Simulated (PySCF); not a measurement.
# C3H9NOSi: what the fields show

```xyz
15

N     2.2858   -0.0959   -0.6262
Si    1.0316   -0.2509    0.5455
C    -0.2553    1.1465    0.4362
C    -1.3301    0.4855   -0.4271
C    -1.3099   -1.0063   -0.0945
O     0.0230   -1.4341    0.0345
H     3.0721    0.4884   -0.3970
H     2.6080   -0.9485   -1.0566
H     1.4460   -0.5472    1.9203
H    -0.6567    1.3826    1.4214
H     0.0875    2.0762   -0.0092
H    -2.3249    0.9039   -0.2679
H    -1.0661    0.6063   -1.4787
H    -1.7837   -1.6077   -0.8754
H    -1.8317   -1.1908    0.8525
```

Geometry: GFN2-xTB.

These are results of PBE0/pcSseg-1, SCF density, gas phase, non-relativistic in PySCF 2.14.0, not measurements.

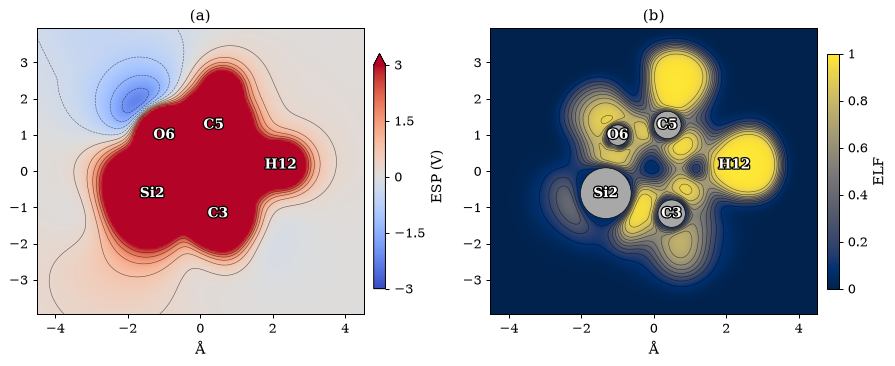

Figure 1. (a) molecular electrostatic potential; (b) ELF on the plane of atoms C3, Si2 and O6. Grey discs cover the atomic cores in the ELF map.

Describe what can be read from this map.

Answer.
- The section cuts through Si, C, O and H sites.
- C–O (1.41 Å): the ELF peaks at about 0.85 between the atoms (a polar covalent bond).
- Si–O (1.64 Å): the ELF peaks at about 0.85 between the atoms (a shared but strongly polarised pair).
- C–Si (1.90 Å): the ELF peaks at about 0.95 between the atoms, as expected for a shared electron pair.
- The ELF also peaks beside O6, away from the bonds: lone-pair regions.
- In this plane, outside the dense part of the molecule, the potential is most negative (−2.2 V) near O6.

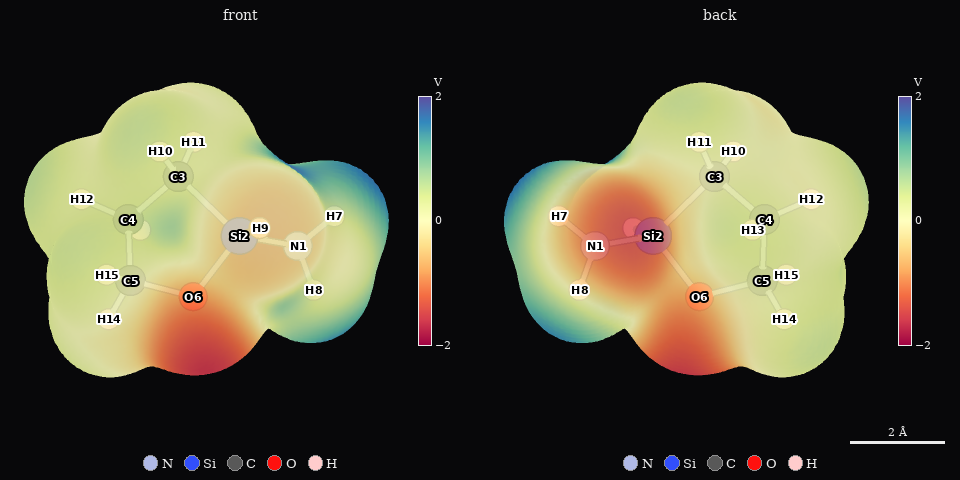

Figure 2. The electrostatic potential painted on the density surface at 0.002 e/bohr³, seen from the front and from behind; red is negative and blue positive.

Which sites attract a positive test charge, and which a negative one?

Answer. A positive charge is drawn to the negative regions and a negative charge to the positive ones. The most negative region (about −1.6 V, or −37 kcal/mol for a unit charge) lies over O6, the most positive (about +1.7 V, or +39 kcal/mol for a unit charge) over Si2 and H7. O6 is a likely acceptor of a hydrogen bond.

Cost: a run of the PBE0/pcSseg-1 NMR shielding calculation behind this (15 atoms in its input) needed 25 s on one thread of Arm Neoverse V1, with a peak memory of 0.72 GiB. The host was shared with other jobs, which can slow a run.
